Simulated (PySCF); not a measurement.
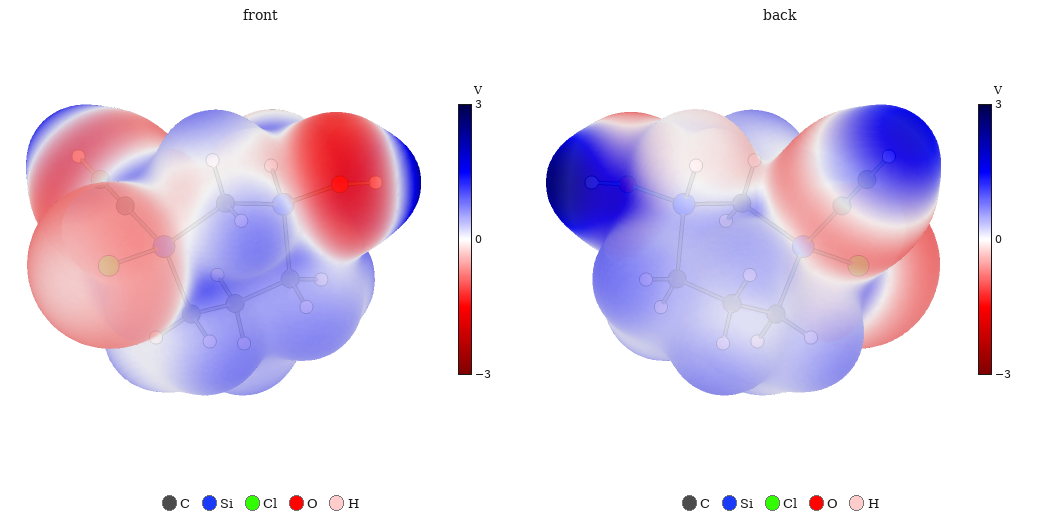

The picture shows: C6H11ClOSi2. The electrostatic potential painted on the density surface at 0.002 e/bohr³, seen from the front and from behind; red is negative and blue positive.

Geometry: GFN2-xTB.

Method: PBE0/pcSseg-1, SCF density, gas phase, non-relativistic in PySCF 2.14.0.

```xyz
21

C     3.1967   -1.5790    0.0818
C     2.3745   -0.8109    0.5048
Si    1.1024    0.3733    1.1562
Cl    1.9007    1.3276    2.7761
C     0.7101    1.6410   -0.2072
C     0.0475    1.0154   -1.4354
C    -1.3548    0.4779   -1.1508
Si   -1.3897   -1.0234    0.0178
O    -2.9039   -1.3904    0.5014
C    -0.4697   -0.5776    1.6112
H     3.9159   -2.2524   -0.2886
H     1.6293    2.1383   -0.5235
H     0.0580    2.4254    0.1841
H     0.6771    0.2064   -1.8130
H    -0.0162    1.7751   -2.2215
H    -1.8176    0.2129   -2.1043
H    -1.9600    1.2888   -0.7380
H    -0.7738   -2.1712   -0.6599
H    -3.5894   -1.6225   -0.1180
H    -1.1109    0.0342    2.2436
H    -0.2351   -1.4720    2.1829
```

### Which sites attract a positive test charge, and which a negative one?

A positive charge is drawn to the negative regions and a negative charge to the positive ones. The most negative region (about −1.4 V) lies over O9, the most positive (about +2.5 V) over H19. O9 is a likely acceptor of a hydrogen bond.

The PBE0/pcSseg-1 NMR shielding run behind this (21 atoms in its input) took 2 min on one thread of Arm Neoverse N1, with a peak memory of 1.1 GiB. The host was shared, so the time is rough.
